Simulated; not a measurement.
## Run report: HfO2, phonon calculation

System: HfO2 (Fm-3m, 3 atoms in the cell).
Method: DFT PBE, scalar-relativistic, plane waves, PAW.

The run did not end well. It belongs to a series of runs on one base structure; here: response run with phcut800. Figures and captions count atoms from 1; the log counts them from 0 in places.

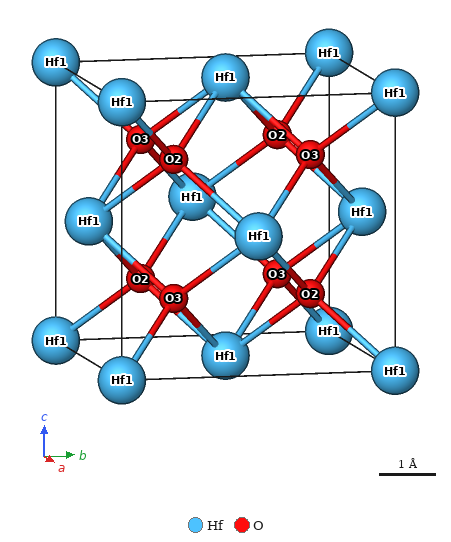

The structure (ball-and-stick view of the cell 4 times as large as that of the calculation, set on its symmetry axes, seen slightly off an axis; atoms are numbered from 1 in the order of the input). Near neighbours in the crystal (not all of them lie inside the picture): Hf has 8 O at 2.21 Å; O has 4 Hf at 2.21 Å.

**Outcome**

- outcome: stopped at the time limit
- space group (tolerance 0.01 Å): Fm-3m (225)
- hardware: 1 thread of Intel Xeon @ 2.90GHz (Ice Lake), 192 GiB of memory available, shared host
- wall time: 92 s
- peak memory: 0.97 GiB

**What went wrong**

The run was cut off by its time limit, so the output is incomplete.

**The input**
```yaml
crystal:
  lattice:
    - [0.0, 2.5485, 2.5485]
    - [2.5485, 0.0, 2.5485]
    - [2.5485, 2.5485, 0.0]
  atoms:
    - { symbol: Hf, position: [0.0, 0.0, 0.0] }
    - { symbol: O, position: [0.25, 0.25, 0.25] }
    - { symbol: O, position: [0.75, 0.75, 0.75] }
basis:
  ecutwfc: 800
kpoints:
  mp_grid: { grid: [8, 8, 8] }
hamiltonian:
  xc: pbe
scf:
  occupations: { method: fixed }
output:
  eigenvalues: true
phonons:
  method: dfpt
  dielectric: true
  rigid_motions: translations
```

Run as:
```bash
dft run input.yaml --threads 1 --pin off --max-ram 1228MiB --backend cpu --events-out ev --progress --plain --runs-dir out
```

**The program's output**
```
Engine: dft, x86_64-unknown-linux-gnu
Pseudopotentials: kind: paw
Pseudopotential: Hf, paw, valence charge 26, recommended cutoff 420 eV (normal), Hf.paw
Pseudopotential: O, paw, valence charge 6, recommended cutoff 420 eV (normal), O.paw
Functional definition: PBE
  parameter kappa = 0.804
  parameter beta = 0.06672455060314922
  exchange = pbe_x(kappa = kappa, mu = beta*pi^2/3)
  correlation = pbe_c(beta = beta)
Crystal: 3 atoms, lattice volume = 33.104 Å³
Basis set: ecut = 800 eV, 1687 PW (Γ), exchange–correlation on 72×72×72 points (8 copies of the dense FFT grid, shifted against one another)
Bands: 23, of which v1, the nominal top of the filled ones, is band 19 counted from 1 (18 counted from 0)
Symmetry: 48 space group operations
k-points: 95 of 512 (irreducible under 4 space group operations, time reversal used)
Non-local potential: Hf, projectors of the file, l = 0: 3, l = 1: 2, l = 2: 2, l = 3: 3
Non-local potential: O, projectors of the file, l = 0: 2, l = 1: 2, l = 2: 1
PAW form: soft (Blöchl's): semilocal exchange-correlation on the pseudo side does not see the compensation charge
PAW one-centre angular grid: Hf, 590 points (default); XC on 64 Gauss nodes
PAW one-centre angular grid: O, 110 points (default); XC on 64 Gauss nodes
Initial density: superposition of atomic densities (neutral atoms: chi_scale 0, normalization atom), corrected by the library's trained network
Initial wavefunctions: pseudopotential atomic-orbital guess
Functional: x = pbe(κ = 0.804, μ = 0.2195149727645171), c = pbe(β = 0.06672455060314922)
SCF iter   1: F=—  HF=-16861.425822 eV  |F-HF|=—  |Δ(HF+E_count)|=         —  Δρ=2.80e-3  dr2=1.63e-3  ethr=1.77e-3  ⟨swp⟩=4.0  Hψ=7153  notcnv=0  defer=170
preconditioner: auto → none  [insulator: Δε(μ)=3.767 eV  Ē_g=18.200 eV  n_scr=14 (ndim 8)  ℏωp=38.7 eV  f_vac=0.065  ε∞_Penn≈5.5]
SCF iter   2: F=—  HF=-16861.426664 eV  |F-HF|=—  |Δ(HF+E_count)|=   8.42e-4  Δρ=2.12e-3  dr2=1.13e-3  ethr=4.28e-6  ⟨swp⟩=2.0  Hψ=4856  notcnv=0  defer=190
SCF iter   3: F=—  HF=-16861.426446 eV  |F-HF|=—  |Δ(HF+E_count)|=   2.18e-4  Δρ=7.99e-4  dr2=6.83e-5  ethr=2.98e-6  ⟨swp⟩=2.7  Hψ=3863  notcnv=0  defer=190
SCF iter   4: F=—  HF=-16861.426624 eV  |F-HF|=—  |Δ(HF+E_count)|=   1.78e-4  Δρ=2.29e-4  dr2=1.42e-5  ethr=1.80e-7  ⟨swp⟩=2.0  Hψ=4179  notcnv=0  defer=190
SCF iter   5: F=—  HF=-16861.426615 eV  |F-HF|=—  |Δ(HF+E_count)|=   8.59e-6  Δρ=1.02e-4  dr2=2.73e-6  ethr=3.73e-8  ⟨swp⟩=2.0  Hψ=3636  notcnv=0
SCF iter   6: F=—  HF=-16861.426613 eV  |F-HF|=—  |Δ(HF+E_count)|=   2.24e-6  Δρ=5.71e-5  dr2=7.97e-7  ethr=7.17e-9  ⟨swp⟩=2.0  Hψ=2345  notcnv=0
SCF iter   7: F=—  HF=-16861.426613 eV  |F-HF|=—  |Δ(HF+E_count)|=   1.66e-7  Δρ=3.99e-6  dr2=3.25e-9  ethr=2.10e-9  ⟨swp⟩=2.0  Hψ=3949  notcnv=0
SCF iter   8: F=—  HF=-16861.426613 eV  |F-HF|=—  |Δ(HF+E_count)|=  3.75e-10  Δρ=1.49e-6  dr2=5.63e-10  ethr=8.54e-12  ⟨swp⟩=2.0  Hψ=3418  notcnv=0
SCF iter   9: F=-16861.426613 eV  HF=-16861.426613 eV  |F-HF|=1.46e-11  |Δ(HF+E_count)|=  5.09e-11  Δρ=3.17e-7  dr2=2.54e-11  ethr=1.00e-12  ⟨swp⟩=7.4  Hψ=12582  notcnv=0
SCF 1 converged in 9 iterations: F = -16861.426613 eV  dr2 = 2.54e-11
  greatest PAW one-centre occupation: 0.999 electrons in one spin orbital (limit 2), on the Hf atom at site 0 (counted from 0), in its partial waves of l = 3
```

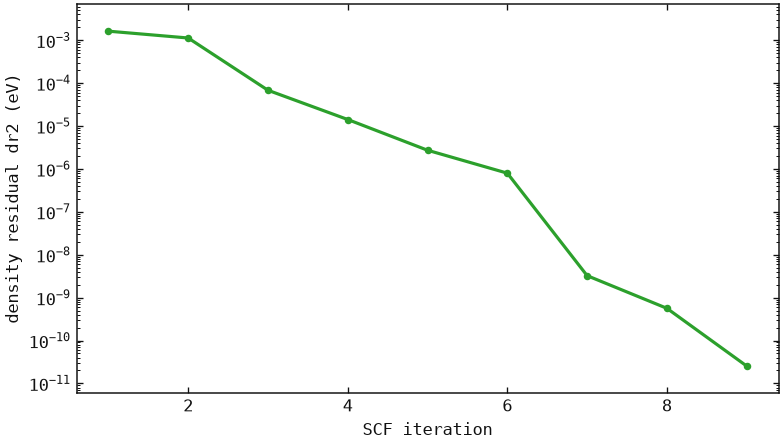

Convergence of the self-consistent field: density residual dr2 against the SCF iteration. The run ended after 9 iterations.

```
DFPT response loops at Γ: preconditioner auto → none (the input reference at scf.mixing.eps_inf says where Resta's filter doesn't serve); β = 0.50; Broyden in place of MSR1
```
